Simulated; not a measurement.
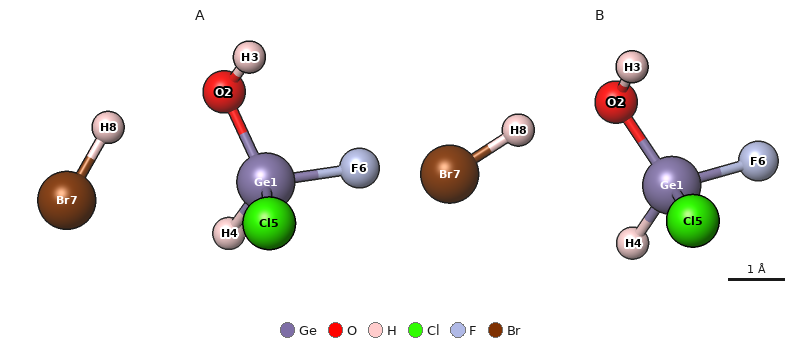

Two geometries of GeH3OBrClF, drawn at one scale. One is the start of a relaxation, the other its converged end. Style: ball-and-stick. Shown face on.

These are results of RKS PBE-D4/def2-SVP, not measurements. (no spin polarisation; force threshold 0.03 eV/Å; at most 50 steps)

Q: Which geometry has the lower energy?

A: Structure B is the relaxed one. The run was meant to prepare an end point of a later path (reaction) calculation, from a guessed geometry; whether the relaxed structure still is that end point isn't judged here. Over 13 accepted moves (14 points after the start) the energy falls by 2.48 kcal/mol. The largest force component goes from 0.77 to 0.028 eV/Å. The line search rejected the trial step at point 6 of the run, counted from 0. The forces were under the threshold at step 7 (counted from 0), but the run went on from there. The largest move after the best rigid fit is that of Br7, 0.59 Å. Largest moves by element: Br 0.59 Å, Cl 0.43 Å, H 0.41 Å, O 0.26 Å, F 0.24 Å, Ge 0.13 Å. Among the contacts that change: Br7–H8 1.506 → 1.462 Å, Ge1–O2 1.780 → 1.794 Å, Ge1–Cl5 2.156 → 2.151 Å.

Limits of the set-up: the start holds two separate molecules, 2.2 Å apart at their closest, whose relative position is a soft coordinate.

Run time: the PBE-D4/def2-SVP relaxation behind this (8 atoms in its input) took 31 s of wall time on 4 threads of Intel Xeon Platinum 8259CL (Skylake/Cascade Lake), with a peak memory of 0.22 GiB. Command: `dft run input.yaml --threads 4 --pin off --max-ram 5120MiB --backend cpu --events-out ev --progress --plain --runs-dir out`. The host was shared, so the time is rough. The program was a development build.
